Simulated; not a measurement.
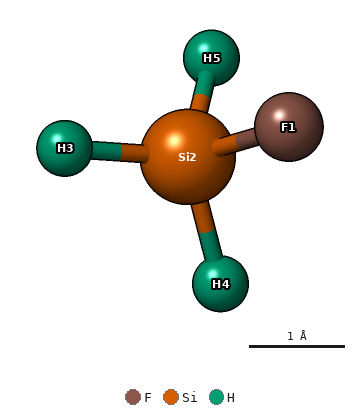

The structure as given in the input (ball-and-stick view, seen at an oblique angle; atoms are numbered from 1 in the order of the input). Bond lengths as drawn: F–Si 1.61 Å and H–Si 1.45 to 1.46 Å.

## Single-point calculation, with input and output: SiH3F

- system: SiH3F
- method: PBE/def2-SVPD, RKS, dispersion D4

Input file
```yaml
crystal:
  periodic: [false, false, false]
  atoms:
    - {symbol: F, position_ang: [-0.408540, -2.681530, 0.946920]}
    - {symbol: Si, position_ang: [-0.014210, -1.240700, 0.346360]}
    - {symbol: H, position_ang: [-0.716920, -1.169280, -0.923470]}
    - {symbol: H, position_ang: [1.435190, -1.276910, 0.226030]}
    - {symbol: H, position_ang: [-0.492620, -0.304020, 1.352510]}
basis:
  gaussian:
    orbitals: def2-SVPD
magnetization:
  spin_polarized: false
  initial_magnetization: 0
hamiltonian:
  xc: pbe
  dispersion: d4
```

Run as:
```bash
dft run in.yaml --threads 1 --pin off --max-ram 2610MiB --events-out events.jsonl --progress --plain --runs-dir runs
```

Output
```
Functional definition: PBE
  name "PBE"
  parameter kappa = 0.804
  parameter beta = 0.06672455060314922
  exchange = pbe_x(kappa = kappa, mu = beta*pi^2/3)
  correlation = pbe_c(beta = beta)
605 factors; their error is unknown
mean field evaluation 1: about -10631.1799 eV, gradient 3.3e1 eV
mean field evaluation 2: about -10624.7263 eV, gradient 7.4e1 eV
mean field evaluation 4: about -10633.0790 eV, gradient 7.8e-1 eV
mean field evaluation 8: about -10633.0660 eV, gradient 6.4e-2 eV
mean field -10633.06604455 eV, -390.7579697862 hartree, gradient 3.9e-5 eV, S^2 0.000000; 0 other end points of the search recorded, 0 dependent functions left out
reference -10633.06608287 eV, -390.7579711944 hartree; 13, 13 occupied and 58, 58 virtual orbitals, 605 factors
Total energy: -10633.11285794 eV, -390.7596901467 hartree
```

Results in brief

| quantity | value |
| --- | --- |
| outcome | converged |
| total energy | −390.759690 hartree |
| SCF energy | −390.757971 hartree |
| dispersion energy | −0.001719 hartree |
| basis functions | 71 |
| SCF solution under orbital rotations | stable |
| hardware | 1 thread of Intel Xeon @ 2.50GHz (Skylake/Cascade Lake), 189 GiB of memory available, shared host |
| wall time | 2 s |
| peak memory | 0.097 GiB |
